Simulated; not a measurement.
# Cl5HW: molecular dynamics

Purpose: to follow the molecule's vibrations and see whether its bonds hold. The start is relaxed first. Runs: 250 steps of 0.5 fs under a Langevin thermostat at 2000 K; 250 steps of 0.5 fs under a Langevin thermostat at 300 K.

Program: an electronic-structure code. Level of theory: RKS PBE/def2-SVP. These are calculated values, not measurements.

## 1. The structure to begin with

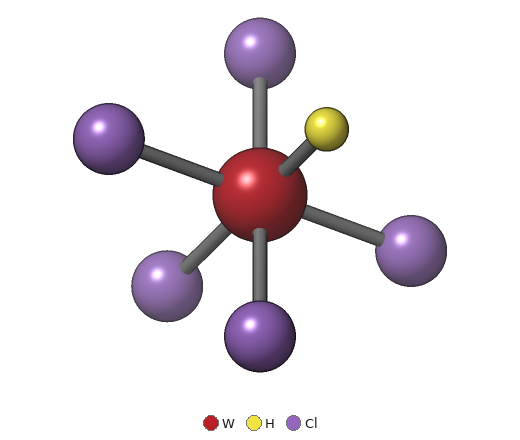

The starting structure, seen from a free direction (tungsten red, hydrogen yellow, chlorine purple).

Coordinates:

```xyz
7

W     0.0000    0.0000    0.0000
H     0.0000    0.0000    1.7200
Cl    2.3900    0.0000    0.0000
Cl    0.0000    2.3900    0.0000
Cl   -2.3900    0.0000    0.0000
Cl    0.0000   -2.3900    0.0000
Cl    0.0000    0.0000   -2.3900
```

## 2. Preparing the start

File input.yaml:

```yaml
crystal:
  periodic: [false, false, false]
  atoms:
    - { symbol: W, position_ang: [0.0, 0.0, 0.0] }
    - { symbol: H, position_ang: [0.0, 0.0, 1.72] }
    - { symbol: Cl, position_ang: [2.39, 0.0, 0.0] }
    - { symbol: Cl, position_ang: [0.0, 2.39, 0.0] }
    - { symbol: Cl, position_ang: [-2.39, 0.0, 0.0] }
    - { symbol: Cl, position_ang: [0.0, -2.39, 0.0] }
    - { symbol: Cl, position_ang: [0.0, 0.0, -2.39] }
basis:
  gaussian: { orbitals: def2-SVP }
hamiltonian:
  xc: pbe
relax:
  f_tol: 0.02
  max_steps: 40
output:
  orbitals: {}
```

Launch:

```bash
$ dft run input.yaml --threads 4 --pin off --max-ram 5120MiB --backend cpu --events-out ev --progress --plain --runs-dir out
```

Standard output, shortened:

```text
Warning: RAYON_NUM_THREADS=4 ignored (pool sized by the plan → 4); use --threads N
[...]
Functional definition: PBE
[...]
1340 factors; their error is unknown
[...]
mean field -64415.84709551 eV, -2367.2387181308 hartree, gradient 6.9e-6 eV, S^2 0.000000; 0 other end points of the search recorded, 0 dependent functions left out
[...]
reference -64415.84716534 eV, -2367.2387206970 hartree; 50, 50 occupied and 77, 77 virtual orbitals, 1340 factors
relax step   1: F+E_penalty+E_count = -64415.84709551 eV  Δ(F+E_penalty+E_count) = +0.000e0 eV  max|allowed force component| = 2.015e0 eV/Å  Δτ_max = 0.0000 Å  (51 SCF iters, accepted)
[...]
relax step   3: F+E_penalty+E_count = -64416.42192574 eV  Δ(F+E_penalty+E_count) = -2.175e-2 eV  max|allowed force component| = 1.557e-1 eV/Å  Δτ_max = 0.0405 Å  (32 SCF iters, accepted)
[...]
relax step   4: F+E_penalty+E_count = -64416.42275563 eV  Δ(F+E_penalty+E_count) = -8.299e-4 eV  max|allowed force component| = 1.287e-2 eV/Å  Δτ_max = 0.0076 Å  (33 SCF iters, accepted)
1340 factors; their error is unknown
mean field -64416.42275563 eV, -2367.2598732497 hartree, gradient 1.6e-5 eV, S^2 0.000000; 1 other end points of the search recorded, 0 dependent functions left out
[...]
reference -64416.42282558 eV, -2367.2598758206 hartree; 50, 50 occupied and 77, 77 virtual orbitals, 1340 factors
Total energy: -64416.42282558 eV, -2367.2598758206 hartree
Atom 0 at    -0.000000    -0.000000    -0.184971 Å, force    -0.000000     0.000000    -0.009602 eV/Å
Atom 1 at    -0.000000     0.000000     1.541443 Å, force    -0.000000    -0.000000    -0.000789 eV/Å
Atom 2 at     2.278536    -0.000000     0.132654 Å, force    -0.003910    -0.000000    -0.000619 eV/Å
Atom 3 at    -0.000000     2.278536     0.132654 Å, force    -0.000000    -0.003910    -0.000619 eV/Å
Atom 4 at    -2.278536     0.000000     0.132654 Å, force     0.003910     0.000000    -0.000619 eV/Å
Atom 5 at     0.000000    -2.278536     0.132654 Å, force     0.000000     0.003910    -0.000619 eV/Å
Atom 6 at     0.000000    -0.000000    -2.557088 Å, force     0.000000     0.000000     0.012867 eV/Å
Dipole moment:     0.000000     0.000000     0.010382 e Å
```

It took 12 s on 4 threads of Arm Neoverse V1, shared host; peak memory 0.2 GiB.

Relaxation path:

```csv
step,energy from step 1 (eV),largest force component (eV/Å)
1,0.0000,2.0146
2,-0.5531,0.5687
3,-0.5748,0.1557
4,-0.5757,0.0129
```

Step 1 is the start.

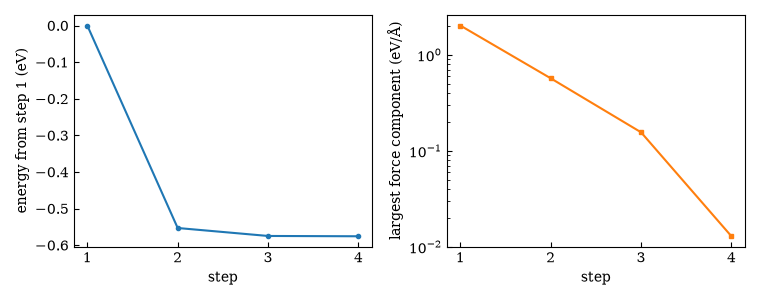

Energy and largest force along the relaxation.

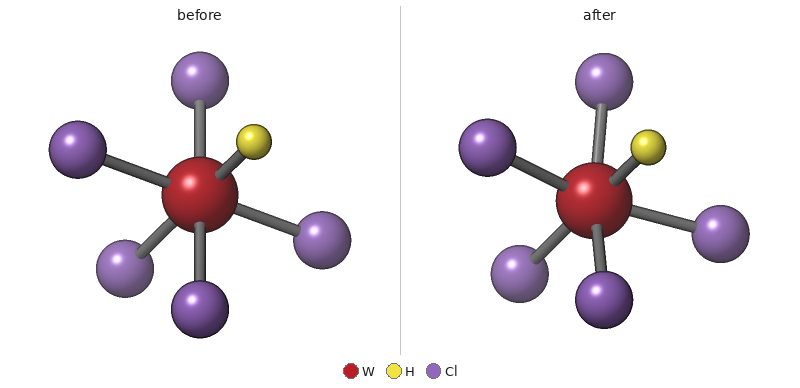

The structure before (left) and after (right), drawn at the same scale.

After: Bond lengths: W1–H2 1.726 Å, W1–Cl3 2.301 Å, W1–Cl4 2.301 Å, W1–Cl5 2.301 Å, W1–Cl6 2.301 Å, W1–Cl7 2.372 Å. Angles (14 of 15 angles, heavy atoms first): Cl3–W1–Cl4 88.9°, Cl3–W1–Cl5 164.1°, Cl3–W1–Cl6 88.9°, Cl3–W1–Cl7 97.9°, Cl4–W1–Cl5 88.9°, Cl4–W1–Cl6 164.1°, Cl4–W1–Cl7 97.9°, Cl5–W1–Cl6 88.9°, Cl5–W1–Cl7 97.9°, Cl6–W1–Cl7 97.9°, H2–W1–Cl3 82.1°, H2–W1–Cl4 82.1°, H2–W1–Cl5 82.1°, H2–W1–Cl6 82.1°.

## 3. Run 1

250 steps of 0.5 fs under a Langevin thermostat at 2000 K, from the relaxed start.

File input.yaml:

```yaml
crystal:
  periodic: [false, false, false]
  atoms:
    - { symbol: W, position_ang: [0.0, 0.0, -0.184971] }
    - { symbol: H, position_ang: [0.0, 0.0, 1.541443] }
    - { symbol: Cl, position_ang: [2.278536, 0.0, 0.132654] }
    - { symbol: Cl, position_ang: [0.0, 2.278536, 0.132654] }
    - { symbol: Cl, position_ang: [-2.278536, 0.0, 0.132654] }
    - { symbol: Cl, position_ang: [0.0, -2.278536, 0.132654] }
    - { symbol: Cl, position_ang: [0.0, 0.0, -2.557088] }
basis:
  gaussian: { orbitals: def2-SVP }
hamiltonian:
  xc: pbe
md:
  timestep: 0.5
  n_steps: 250
  ensemble: nvt_langevin
  temperature: 2000.0
  initial_velocities: maxwell_boltzmann
  seed: 562515
  friction: 0.02
```

Launch:

```bash
$ dft run input.yaml --threads 4 --pin off --max-ram 5120MiB --backend cpu --events-out ev --progress --plain --runs-dir out
```

Standard output, shortened:

```text
Warning: RAYON_NUM_THREADS=4 ignored (pool sized by the plan → 4); use --threads N
[...]
[... 1 set-up line as earlier in the session ...]
[...]
1340 factors; their error is unknown
[...]
mean field -64416.42275562 eV, -2367.2598732496 hartree, gradient 2.1e-5 eV, S^2 0.000000; 0 other end points of the search recorded, 0 dependent functions left out
[...]
reference -64416.42282558 eV, -2367.2598758204 hartree; 50, 50 occupied and 77, 77 virtual orbitals, 1340 factors
md step     0: t =     0.00 fs  T =  1714.3 K  F+E_penalty+E_count = -64416.42275562 eV  E_kin = 1.551120 eV  (33 SCF iters)
[...]
md step    30: t =    15.00 fs  T =  1950.5 K  F+E_penalty+E_count = -64415.69457769 eV  E_kin = 1.764864 eV  (35 SCF iters)
[...]
md step    60: t =    30.00 fs  T =  2134.8 K  F+E_penalty+E_count = -64415.50948566 eV  E_kin = 1.931590 eV  (35 SCF iters)
[...]
md step    90: t =    45.00 fs  T =  1928.8 K  F+E_penalty+E_count = -64415.27583903 eV  E_kin = 1.745184 eV  (35 SCF iters)
[...]
md step   120: t =    60.00 fs  T =  1646.6 K  F+E_penalty+E_count = -64415.32497557 eV  E_kin = 1.489853 eV  (35 SCF iters)
md step   121: t =    60.50 fs  T =  1731.1 K  F+E_penalty+E_count = -64415.31762107 eV  E_kin = 1.566376 eV  (36 SCF iters)
md step   122: t =    61.00 fs  T =  1595.2 K  F+E_penalty+E_count = -64415.31061294 eV  E_kin = 1.443326 eV  (35 SCF iters)
```

## 4. The log goes on: dynamics from the start

The log, continued, shortened:

```text
md step   123: t =    61.50 fs  T =  1443.2 K  F+E_penalty+E_count = -64415.30456541 eV  E_kin = 1.305804 eV  (36 SCF iters)
[...]
md step   155: t =    77.50 fs  T =  1792.6 K  F+E_penalty+E_count = -64415.79608619 eV  E_kin = 1.621937 eV  (35 SCF iters)
[...]
md step   187: t =    93.50 fs  T =  1971.9 K  F+E_penalty+E_count = -64414.97176591 eV  E_kin = 1.784220 eV  (36 SCF iters)
[...]
md step   219: t =   109.50 fs  T =  1502.7 K  F+E_penalty+E_count = -64414.93361645 eV  E_kin = 1.359658 eV  (36 SCF iters)
[...]
md step   249: t =   124.50 fs  T =  2455.0 K  F+E_penalty+E_count = -64415.95299025 eV  E_kin = 2.221366 eV  (35 SCF iters)
[...]
md step   250: t =   125.00 fs  T =  2642.6 K  F+E_penalty+E_count = -64416.00821424 eV  E_kin = 2.391064 eV  (36 SCF iters)
Total energy: -64416.00828331 eV, -2367.2446416729 hartree
Atom 0 at    -0.019538    -0.022120    -0.149565 Å, force     0.570351     1.068075     0.003039 eV/Å
Atom 1 at    -0.025677    -0.556804     1.524307 Å, force    -0.101791     0.384955    -0.662964 eV/Å
Atom 2 at     2.296582     0.333967     0.188731 Å, force    -0.415202    -0.947938    -0.518081 eV/Å
Atom 3 at     0.076519     2.099736     0.877618 Å, force    -0.883997    -0.421813    -0.128469 eV/Å
Atom 4 at    -2.281038    -0.345521     0.292511 Å, force     0.422212    -0.012223    -0.024577 eV/Å
Atom 5 at     0.425045    -2.257692    -0.539204 Å, force    -0.115429     0.744838    -0.019103 eV/Å
Atom 6 at    -0.734249     1.029942    -2.323526 Å, force     0.523856    -0.815895     1.350155 eV/Å
Dipole moment:     0.043051    -0.225011     0.061955 e Å
```

Run time: 10 min. Hardware: 4 threads of Arm Neoverse V1, shared host; peak memory 0.24 GiB.

## 5. What the atoms did

One step in 10; energies are changes from step 0:

```csv
time (fs),T (K),potential energy change (meV/atom)
0.0,1714,0.0
5.0,1855,18.3
10.0,1737,57.1
15.0,1951,104.0
20.0,2087,146.9
25.0,1898,154.2
30.0,2135,130.5
35.0,2359,106.0
40.0,2385,122.9
45.0,1929,163.8
50.0,1738,197.7
55.0,1745,169.4
60.0,1647,156.8
65.0,1647,156.7
70.0,1599,144.7
75.0,1373,107.6
80.0,1780,78.5
85.0,2261,122.5
90.0,1490,177.5
95.0,1916,214.4
100.0,1497,205.9
105.0,1109,234.1
110.0,1352,215.6
115.0,1709,175.2
120.0,1947,142.1
125.0,2643,59.2
```

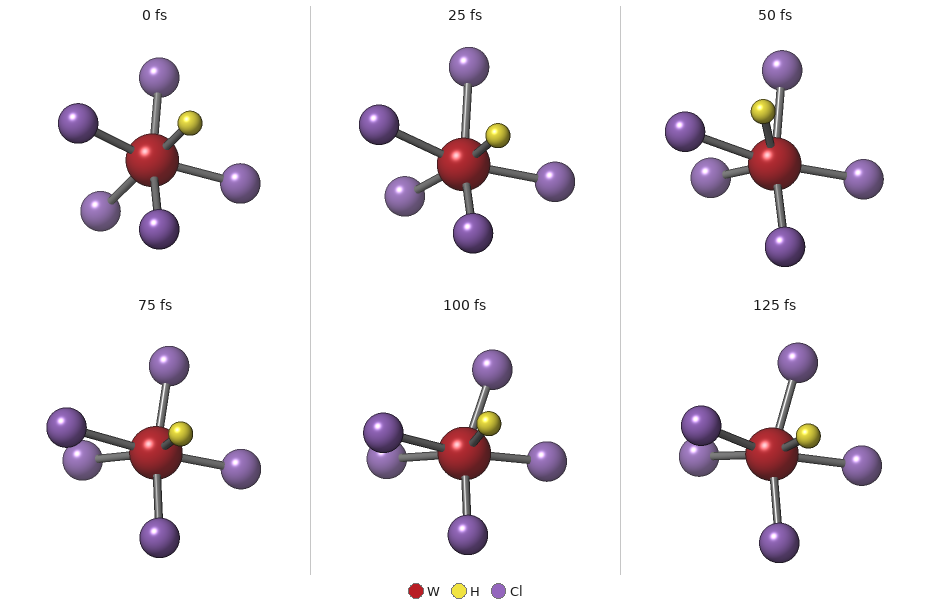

Six frames of the run, seen from a free direction. Sticks join atoms within a bonding distance in each frame.

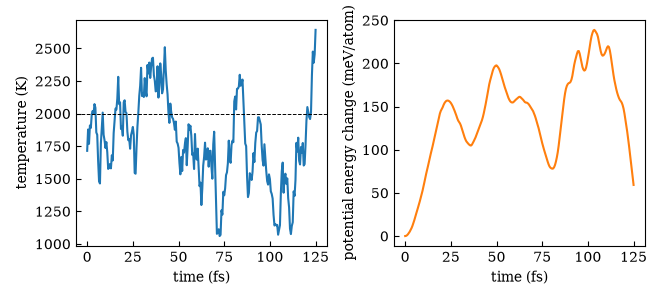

Time series of the run, each on its own scale. The dashed line is the set temperature.

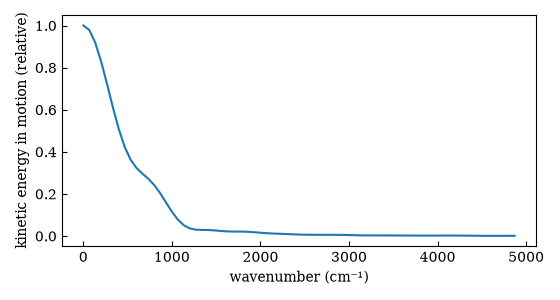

Power spectrum of the mass-weighted velocities; a run of 125 fs resolves no finer than about 530 cm⁻¹.

(Part 1 of 2 ends here.)
